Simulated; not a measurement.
A series of calculations on C₂H₅AlSi

Part 1: Relaxation

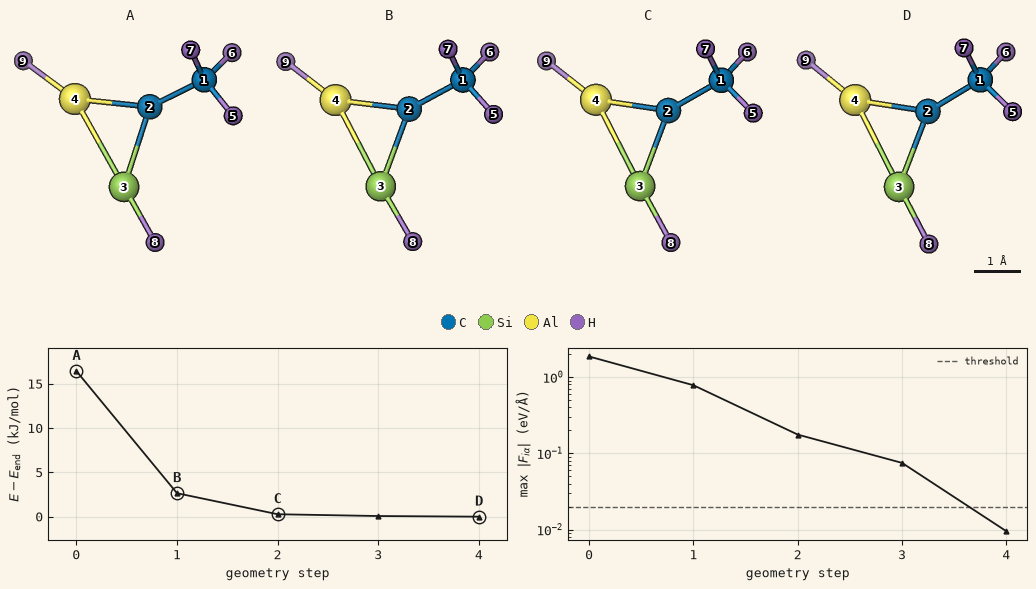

Frames of a relaxation of C2H5AlSi, marked on the history of the run. Style: ball-and-stick. Shown at a tilt.

The run was meant to prepare an end point of a later path (hydrogen shift) calculation, from a guessed geometry; whether the relaxed structure still is that end point isn't judged here.

The calculation used an electronic-structure code, UKS PBE0-D4/cc-pVDZ.

Input
```yaml
crystal:
  periodic: [false, false, false]
  atoms:
    - { symbol: C, position_ang: [0.36199, 0.83576, -1.10651] }
    - { symbol: C, position_ang: [-0.06896, 0.06093, 0.10842] }
    - { symbol: Si, position_ang: [0.15102, -1.72129, 0.55373] }
    - { symbol: Al, position_ang: [-0.94351, -0.05966, 1.86237] }
    - { symbol: H, position_ang: [0.82943, 0.1737, -1.83651] }
    - { symbol: H, position_ang: [-0.48732, 1.32331, -1.5904] }
    - { symbol: H, position_ang: [1.08368, 1.61547, -0.84947] }
    - { symbol: H, position_ang: [0.8373, -2.77508, -0.27342] }
    - { symbol: H, position_ang: [-1.76364, 0.54686, 3.13179] }
magnetization:
  spin_polarized: true
basis:
  gaussian: { orbitals: cc-pVDZ }
hamiltonian:
  xc: pbe0
  dispersion: d4
relax:
  f_tol: 0.02
  max_steps: 50
output:
  orbitals: {}
```

Launched with:
```bash
dft run input.yaml --threads 2 --pin off --max-ram 3072MiB --backend cpu --events-out ev --progress --plain --runs-dir out
```

What happens along the run?

Answer. The largest move after the best rigid fit is that of H9, 0.16 Å. By element the largest moves are H 0.16 Å, C 0.11 Å, Al 0.09 Å, Si 0.05 Å. Some distances before and after: Si3–Al4 2.382 → 2.280 Å, C2–Si3 1.850 → 1.784 Å, C2–Al4 1.964 → 1.917 Å, Al4–H9 1.628 → 1.588 Å. Among the angles between lasting bonds that change: C1–C2–Si3 131.0° → 139.2°, C1–C2–Al4 151.7° → 144.8°, C2–C1–H5 110.5° → 113.0°. The energy falls by 16.4 kJ/mol in 4 geometry steps. The largest force component goes from 1.9 to 0.0095 eV/Å. From step 0 to 1: H9 moves most (0.09 Å), energy −13.8 kJ/mol. From step 1 to 2: H9 moves most (0.05 Å), energy −2.38 kJ/mol. From step 2 to 4: H8 moves most (0.04 Å), energy −0.27 kJ/mol.

```
step  E − E(0), kJ/mol  largest force component, eV/Å
   0              0.00                         1.8603
   1            -13.80                         0.7807
   2            -16.17                         0.1759
   3            -16.38                         0.0748
   4            -16.45                         0.0095
```

Part 2: Relaxation

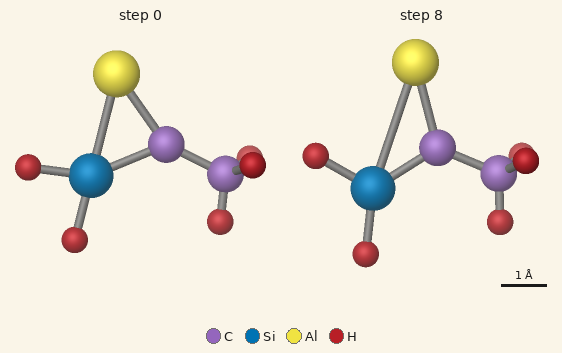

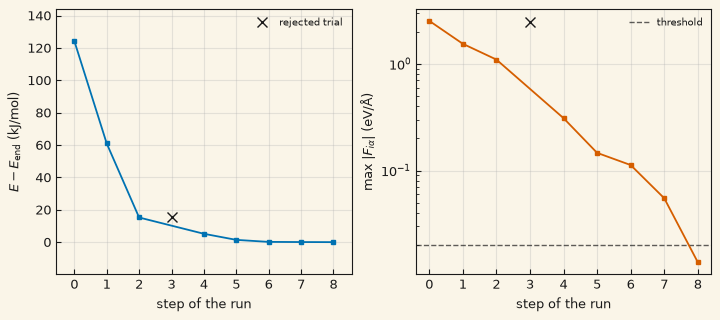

First and last geometry of a relaxation of C$_{2}$H$_{5}$AlSi, with the history of the run. Style: ball-and-stick. Shown face on.

The run was meant to prepare an end point of a later path (hydrogen shift) calculation, from a guessed geometry; whether the relaxed structure still is that end point isn't judged here.

The calculation used an electronic-structure code, UKS PBE0-D4/cc-pVDZ. Settings: collinear spin; force threshold 0.02 eV/Å; at most 50 steps.

Question: Read the history and describe the run.

Answer: It converged. After 7 accepted moves (8 points after the start) the energy has fallen by 124.3 kJ/mol. The largest force component goes from 2.5 to 0.014 eV/Å. The line search rejected the trial step at point 3 of the run, counted from 0. The largest move after the best rigid fit is that of the Al atom, 0.48 Å. Largest moves by element: Al 0.48 Å, H 0.39 Å, Si 0.29 Å, C 0.23 Å. Among the contacts that change: Al–Si 2.382 → 3.015 Å, C–Si 1.850 → 1.732 Å, H–Si 1.440 → 1.497 Å, Al–C 1.964 → 2.002 Å. Among the angles between lasting bonds that change: C–Si–H 150.1° → 118.3°, Si–C–Al 77.2° → 107.5°, H–Si–H 83.3° → 113.4°. Cost: 40 s on 2 threads of Intel(R) Xeon(R) Platinum 8488C (Sapphire Rapids), on a shared host, peak memory 0.26 GiB.

| step | E − E(0), kJ/mol | largest force component, eV/Å | note |
| --- | --- | --- | --- |
| 0 | 0.00 | 2.5376 |  |
| 1 | -63.34 | 1.5451 |  |
| 2 | -109.10 | 1.0989 |  |
| 3 | -109.03 | 2.4938 | rejected |
| 4 | -119.16 | 0.3100 |  |
| 5 | -122.92 | 0.1465 |  |
| 6 | -124.17 | 0.1125 |  |
| 7 | -124.27 | 0.0549 |  |
| 8 | -124.32 | 0.0138 |  |

Part 3: Path

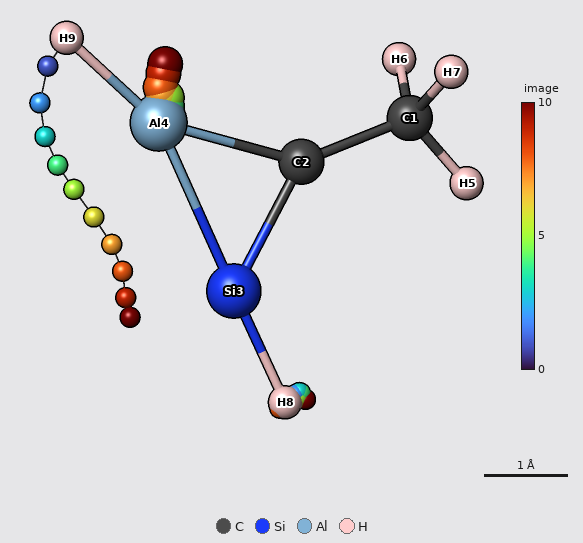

A search for the minimum-energy path of C$_{2}$H$_{5}$AlSi by the nudged elastic band. Images are numbered from 0 (start) to 10 (end). The start is drawn whole; smaller spheres mark the moving atoms (Al, H) in the later images, joined by lines and coloured by the number of the image. The picture is a ball-and-stick view, seen at a tilt.

Theory: UKS PBE0-D4/cc-pVDZ. Settings: 9 movable images; climbing image; force threshold 0.03 eV/Å; iteration limit 27; starting path through a guess of the saddle point.

What moves, how far, and at what cost in energy?

Breaking: Al4–H9 (1.59 → 1.62 at the top → 3.10 Å), Si3–Al4 (2.28 → 2.55 at the top → 3.02 Å). Forming: Si3–H9 (3.79 → 2.45 at the top → 1.50 Å). The highest point, image 5, lies 1.35 eV above the start and 1.40 eV above the end; the end is at −0.06 eV relative to the start. The band is converged.
